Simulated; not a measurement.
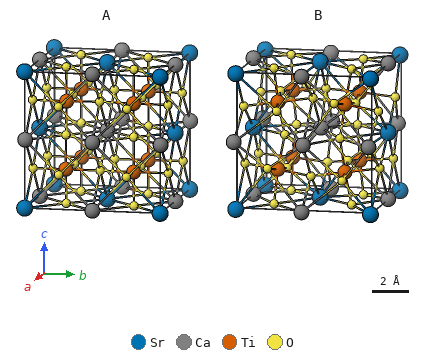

Two geometries of crystalline Sr₃Ca₅Ti₈O₂₄ (a generated structure), drawn at one scale. One is the start of a relaxation, the other its converged end. Style: ball-and-stick. Shown: the cell of the calculation, slightly off an axis.

Computed with an electronic-structure code, DFT, PBEsol, PAW, plane waves. (plane-wave cutoff 420 eV; k-point mesh 1 × 1 × 1; mesh shifted by (0.25, 0.25, 0.25); no spin polarisation; cell relaxed at fixed shape; force threshold 0.03 eV/Å; at most 80 steps)

> Which one is relaxed?

Structure B is the relaxed one. The largest moves relative to the cell, 0.43 Å, are those of O atoms. By element the largest moves are O 0.43 Å, Ca 0.25 Å, Sr 0.12 Å, Ti 0.07 Å. The drawn cell changes as follows: a = b = c 7.721 → 7.681 Å (−0.5 %); the volume changes by −1.6 %. Near-neighbour distances that change, for instance: Ca–O 2.723 → 3.272 Å, Ca–O 2.744 → 3.277 Å, Ca–O 2.702 → 3.232 Å, Ca–O 2.748 → 3.256 Å. Among the angles between lasting bonds that change: Ti–O–Ti 178.5° → 153.6°, Ti–O–Ti 179.3° → 154.6°, Ti–O–Ti 177.9° → 153.5°. The space group stays P1 (No. 1). After 12 accepted moves (13 points after the start) the energy has fallen by 1.688 eV per cell of the calculation. Largest force component: 0.97 eV/Å at the start, 0.0098 eV/Å at the end. The pressure goes from 0.23 to 0.01 GPa. The line search rejected the trial step at point 7 of the run.

Run time: a run of the calculation behind this (40 atoms in its input) took 47 s of wall time on 7 threads of Arm Neoverse V2. The command was `dft run in.yaml --threads 7 --pin off --max-ram 13300MiB --runs-dir r --events-out ev --progress --plain`. The host was shared, and the program was a development build.
